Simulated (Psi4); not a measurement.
**CH$_{7}$BGe: single-point calculation (part 1 of 2)**

The run: single-point calculation of CH$_{7}$BGe. Method and program: M06-2X/def2-SVP, UKS (Psi4 1.11).

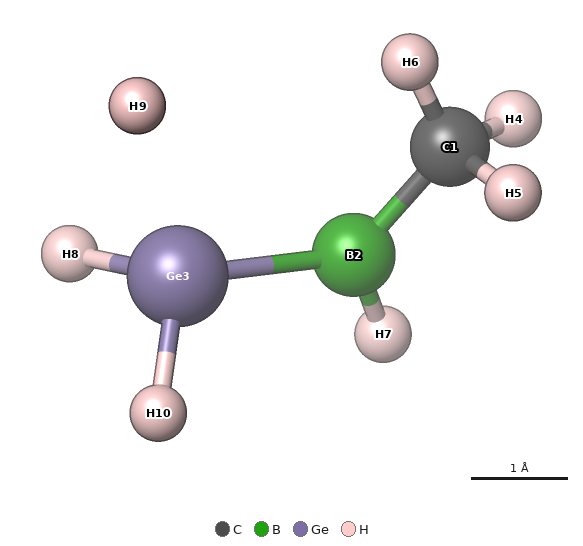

*The structure as given in the input (ball-and-stick view, seen at a tilt; atoms are numbered from 1 in the order of the input). Sticks mark near contacts.*

Bond lengths as drawn: B–C 1.55 Å, B–Ge 2.07 Å, B–H 1.20 Å, C–H 1.09 to 1.11 Å and Ge–H 1.54 Å.

Input (run.py):
```python
import psi4

psi4.set_memory('1600 MB')
psi4.set_num_threads(1)
psi4.set_output_file('psi4.out', False)

geom = psi4.geometry("""
0 1
C
B 1 1.547969
Ge 2 2.065902 1 123.51027
H 1 1.092554 2 114.67879 3 -152.38016
H 1 1.105837 4 105.3397 2 112.34575
H 1 1.091215 4 110.44558 5 114.08123
H 2 1.199793 1 119.2807 6 161.43331
H 3 1.543995 2 109.35929 7 -68.15877
H 3 2.7757 8 107.12317 2 123.77255
H 3 1.541777 8 106.40533 2 -121.24236
symmetry c1
""")

psi4.set_options({
    'reference': 'uks',
    'guess_mix': True,
})

psi4.set_options({'reference': 'uhf', 'stability_analysis': 'follow', 'max_attempts': 5})
psi4.energy('scf/def2-SVP')
psi4.set_options({'reference': 'uks', 'stability_analysis': 'none', 'guess': 'read', 'guess_mix': False})

e = psi4.energy('m06-2x/def2-SVP')
print(f'm06-2x/def2-SVP energy: {e:.10f} Eh')
```

Hardware: 1 thread of Intel Xeon (Sapphire Rapids), 32 GiB of memory available, shared host.

Launch command:
```bash
python run.py
```

The program's output:
```
Psi4 1.11 release

   => Loading Basis Set <=

    Name: DEF2-SVP
    Role: ORBITAL
    Keyword: BASIS

         ---------------------------------------------------------
                                   SCF
                              UHF Reference
                        1 Threads,   1525 MiB Core
         ---------------------------------------------------------

  ==> Geometry <==

    Molecular point group: c1
    Full point group: C1

    Geometry (in Angstrom), charge = 0, multiplicity = 1:

       Center              X                  Y                   Z               Mass
    ------------   -----------------  -----------------  -----------------  -----------------
         C            0.003312136768     1.287563365530    -2.165848310130    12.000000000000
         B            0.003312136768     1.287563365530    -0.617879310130    11.009305360000
         GE           0.003312136768    -0.434958610315     0.522677184014    73.921177761000
         H            0.463560002292     2.167194330332    -2.622023178967     1.007825032230
         H           -1.072361743095     1.359315666498    -2.412126165518     1.007825032230
         H            0.362677019547     0.376513075307    -2.647090895458     1.007825032230
         H           -0.050730130377     2.332667369494    -0.031074149015     1.007825032230
         H            1.326277232669    -0.525105090825     1.313599131557     1.007825032230
         H           -0.217977781576    -2.765796386117    -0.968207293380     1.007825032230
         H           -1.129998918749    -0.437692967723     1.567988091095     1.007825032230

  Running in c1 symmetry.

  Rotational constants: A =      0.70494  B =      0.10307  C =      0.09457 [cm^-1]
  Rotational constants: A =  21133.58421  B =   3089.98138  C =   2835.24277 [MHz]
  Nuclear repulsion =  155.035085892886400

  Charge       = 0
  Multiplicity = 1
  Electrons    = 50
  Nalpha       = 25
  Nbeta        = 25

  ==> Algorithm <==

  SCF Algorithm Type is DF.
  DIIS enabled.
  MOM disabled.
  Fractional occupation disabled.
  Guess Type is SAD.
  Energy threshold   = 1.00e-06
  Density threshold  = 1.00e-06
  Integral threshold = 1.00e-12

  ==> Primary Basis <==

  Basis Set: DEF2-SVP
    Blend: DEF2-SVP
    Number of shells: 45
    Number of basis functions: 95
    Number of Cartesian functions: 100
    Spherical Harmonics?: true
    Max angular momentum: 2

   => Loading Basis Set <=

    Name: (DEF2-SVP AUX)
    Role: JKFIT
    Keyword: DF_BASIS_SCF

  ==> Integral Setup <==

  DFHelper Memory: AOs need 0.040 GiB; user supplied 1.118 GiB.
  SCF_SUBTYPE=INCORE selected. In-core MEM_DF algorithm will be used.
  Using in-core AOs.

  ==> MemDFJK: Density-Fitted J/K Matrices <==

    J tasked:                   Yes
    K tasked:                   Yes
    wK tasked:                   No
    Memory [MiB]:              1144
    Algorithm:                 Core
    Schwarz Cutoff:           1E-12
    Mask sparsity (%):       3.0139
    Fitting Condition:        1E-10

   => Auxiliary Basis Set <=

  Basis Set: (DEF2-SVP AUX)
    Blend: DEF2-UNIVERSAL-JKFIT
    Number of shells: 152
    Number of basis functions: 542
    Number of Cartesian functions: 689
    Spherical Harmonics?: true
    Max angular momentum: 5

  Minimum eigenvalue in the overlap matrix is 4.3143092945E-03.
  Reciprocal condition number of the overlap matrix is 7.6505103479E-04.
    Using symmetric orthogonalization.

  ==> Pre-Iterations <==

  SCF Guess: Superposition of Atomic Densities via on-the-fly atomic UHF (no occupation information).

   -------------------------
    Irrep   Nso     Nmo
   -------------------------
     A         95      95
   -------------------------
    Total      95      95
   -------------------------

  ==> Iterations <==

                           Total Energy        Delta E     RMS |[F,P]|

   @DF-UHF iter SAD: -2136.78098583067640   -2.13678e+03   0.00000e+00
  Mixing beta HOMO/LUMO orbitals (25,26)
   @DF-UHF iter   1: -2139.97445193084150   -3.19347e+00   2.30168e-02 DIIS/ADIIS
   @DF-UHF iter   2: -2140.33559036974566   -3.61138e-01   2.23257e-02 DIIS/ADIIS
   @DF-UHF iter   3: -2140.88525783307796   -5.49667e-01   1.38638e-02 DIIS/ADIIS
   @DF-UHF iter   4: -2141.49832257947992   -6.13065e-01   1.27900e-03 DIIS/ADIIS
   @DF-UHF iter   5: -2141.51922979400661   -2.09072e-02   4.06451e-04 DIIS/ADIIS
   @DF-UHF iter   6: -2141.52372437311260   -4.49458e-03   2.30650e-04 DIIS/ADIIS
   @DF-UHF iter   7: -2141.52544977804700   -1.72540e-03   1.33277e-04 DIIS/ADIIS
   @DF-UHF iter   8: -2141.52616399211547   -7.14214e-04   7.65978e-05 DIIS
   @DF-UHF iter   9: -2141.52646091763245   -2.96926e-04   7.73036e-05 DIIS
   @DF-UHF iter  10: -2141.52636818801375    9.27296e-05   6.99964e-05 DIIS
   @DF-UHF iter  11: -2141.52609608946523    2.72099e-04   2.56797e-05 DIIS
   @DF-UHF iter  12: -2141.52609460308622    1.48638e-06   9.53952e-06 DIIS
   @DF-UHF iter  13: -2141.52609735855503   -2.75547e-06   4.10894e-06 DIIS
   @DF-UHF iter  14: -2141.52609792443673   -5.65882e-07   2.21475e-06 DIIS
   @DF-UHF iter  15: -2141.52609811081311   -1.86376e-07   1.15168e-06 DIIS
   @DF-UHF iter  16: -2141.52609817195480   -6.11417e-08   4.32287e-07 DIIS
  Energy and wave function converged.

    Negative totally symmetric eigenvalue detected: -0.115790
    Wavefunction unstable!
    Lowest UHF->UHF stability eigenvalues:
       A -0.115790

    Rotating orbitals by 0.5 * pi / 2 radians along unstable eigenvector.
    Running SCF again with the rotated orbitals.
   @DF-UHF iter  17: -2141.36473782953499   -2.14136e+03   2.50282e-03 DIIS/ADIIS
   @DF-UHF iter  18: -2141.52519341442758   -1.60456e-01   1.21733e-03 DIIS/ADIIS
   @DF-UHF iter  19: -2141.55135647105089   -2.61631e-02   6.05976e-04 DIIS/ADIIS
   @DF-UHF iter  20: -2141.55592396273869   -4.56749e-03   1.85285e-04 DIIS/ADIIS
   @DF-UHF iter  21: -2141.55689019659712   -9.66234e-04   8.78720e-05 DIIS
   @DF-UHF iter  22: -2141.55716307316970   -2.72877e-04   3.40278e-05 DIIS
   @DF-UHF iter  23: -2141.55720307138154   -3.99982e-05   9.32848e-06 DIIS
   @DF-UHF iter  24: -2141.55720507638580   -2.00500e-06   2.88194e-06 DIIS
   @DF-UHF iter  25: -2141.55720526316372   -1.86778e-07   1.16800e-06 DIIS
   @DF-UHF iter  26: -2141.55720530223107   -3.90673e-08   5.22758e-07 DIIS
    Wavefunction stable under totally symmetric rotations.
    Lowest totally symmetric eigenvalue: 0.107298
    Lowest UHF->UHF stability eigenvalues:
       A 0.107298

    Stability analysis over.

  ==> Post-Iterations <==

   @Spin Contamination Metric:   7.738119703E-01
   @S^2 Expected:                0.000000000E+00
   @S^2 Observed:                7.738119703E-01
   @S   Expected:                0.000000000E+00
   @S   Observed:                0.000000000E+00

    Orbital Energies [Eh]
    ---------------------

    Alpha Occupied:

       1A   -405.188112     2A    -52.117076     3A    -46.217944
       4A    -46.217698     5A    -46.217369     6A    -11.217434
       7A     -7.625920     8A     -7.170742     9A     -5.149588
      10A     -5.148609    11A     -5.146096    12A     -1.623439
      13A     -1.622261    14A     -1.620938    15A     -1.619182
      16A     -1.618852    17A     -0.955825    18A     -0.706227
      19A     -0.620299    20A     -0.572393    21A     -0.555434
      22A     -0.489799    23A     -0.468838    24A     -0.458796
      25A     -0.397367

    Alpha Virtual:

      26A      0.055622    27A      0.071391    28A      0.173568
      29A      0.211128    30A      0.219218    31A      0.235161
      32A      0.243409    33A      0.272360    34A      0.310567
      35A      0.330464    36A      0.344829    37A      0.427695
      38A      0.449888    39A      0.466650    40A      0.532356
      41A      0.542513    42A      0.563098    43A      0.585409
      44A      0.597448    45A      0.649540    46A      0.675874
      47A      0.680745    48A      0.686508    49A      0.744537
      50A      0.810174    51A      0.826522    52A      0.849889
      53A      0.885965    54A      0.898813    55A      0.926251
      56A      0.956130    57A      1.048622    58A      1.102071
      59A      1.148753    60A      1.202030    61A      1.325156
      62A      1.451060    63A      1.578696    64A      1.615802
      65A      1.632498    66A      1.644056    67A      1.694286
      68A      1.707090    69A      1.747915    70A      1.795143
      71A      1.806271    72A      1.863781    73A      1.894252
      74A      1.999475    75A      2.030170    76A      2.060918
      77A      2.075663    78A      2.129681    79A      2.190006
      80A      2.201675    81A      2.236015    82A      2.299619
      83A      2.423749    84A      2.657550    85A      2.746679
      86A      2.785704    87A      2.851974    88A      2.863460
      89A      2.893978    90A      2.955179    91A      3.055137
      92A      3.068733    93A      3.094522    94A      3.301535
      95A      3.330762

    Beta Occupied:

       1A   -405.190204     2A    -52.117909     3A    -46.220666
       4A    -46.218099     5A    -46.217796     6A    -11.217386
       7A     -7.626552     8A     -7.175011     9A     -5.156712
      10A     -5.150272    11A     -5.149090    12A     -1.625456
      13A     -1.625075    14A     -1.623473    15A     -1.620180
      16A     -1.619509    17A     -0.956055    18A     -0.738408
      19A     -0.634053    20A     -0.573848    21A     -0.556169
      22A     -0.493828    23A     -0.466500    24A     -0.409678
      25A     -0.315174

    Beta Virtual:

      26A      0.064076    27A      0.088415    28A      0.162691
      29A      0.190647    30A      0.203781    31A      0.223970
      32A      0.242151    33A      0.268073    34A      0.307576
      35A      0.321950    36A      0.340540    37A      0.420014
      38A      0.444825    39A      0.462215    40A      0.517470
      41A      0.537386    42A      0.546074    43A      0.560509
      44A      0.583130    45A      0.652877    46A      0.660087
      47A      0.673778    48A      0.727381    49A      0.790022
      50A      0.804499    51A      0.821198    52A      0.847980
      53A      0.883612    54A      0.898311    55A      0.926737
      56A      0.952354    57A      1.041225    58A      1.094952
      59A      1.145088    60A      1.199758    61A      1.321468
      62A      1.449785    63A      1.578554    64A      1.618048
      65A      1.689565    66A      1.697402    67A      1.753015
      68A      1.758292    69A      1.791416    70A      1.805832
      71A      1.843396    72A      1.862373    73A      1.888992
      74A      1.996317    75A      2.028454    76A      2.060747
      77A      2.074696    78A      2.127932    79A      2.185948
      80A      2.197720    81A      2.234191    82A      2.299312
      83A      2.422832    84A      2.657211    85A      2.745551
      86A      2.783519    87A      2.842683    88A      2.851624
      89A      2.892113    90A      2.941975    91A      3.053662
      92A      3.063867    93A      3.089975    94A      3.301483
      95A      3.330582

    Final Occupation by Irrep:
              A
    DOCC [    25 ]
    SOCC [     0 ]
    NA   [    25 ]
    NB   [    25 ]

  @DF-UHF Final Energy: -2141.55720530223107

   => Energetics <=

    Nuclear Repulsion Energy =            155.0350858928864000
    One-Electron Energy =               -3291.7413525650422343
    Two-Electron Energy =                 995.1490613699247660
    Total Energy =                      -2141.5572053022310683

  UHF NO Occupations:
  HONO-2 :   23  A 1.9997533
  HONO-1 :   24  A 1.9985488
  HONO-0 :   25  A 1.4797606
  LUNO+0 :   26  A 0.5202394
  LUNO+1 :   27  A 0.0014512
  LUNO+2 :   28  A 0.0002467
  LUNO+3 :   29  A 0.0001943

Computation Completed

Properties will be evaluated at   0.000000,   0.000000,   0.000000 [a0]

Properties computed using the SCF density matrix

 Multipole Moments:

 ------------------------------------------------------------------------------------
     Multipole            Electronic (a.u.)      Nuclear  (a.u.)        Total (a.u.)
 ------------------------------------------------------------------------------------

 L = 1.  Multiply by 2.5417464519 to convert [e a0] to [Debye]
 Dipole X            :          0.2976336           -0.3328421           -0.0352084
 Dipole Y            :         -4.7034313            5.1998035            0.4963721
 Dipole Z            :          9.3908359           -9.7467368           -0.3559009
 Magnitude           :                                                    0.6117928
```

Run time: the Psi4 run behind this (10 atoms in its input) took 21 s of wall time on one thread of Intel Xeon Platinum 8488C (Sapphire Rapids). The machine was shared with other jobs, which can slow a run.
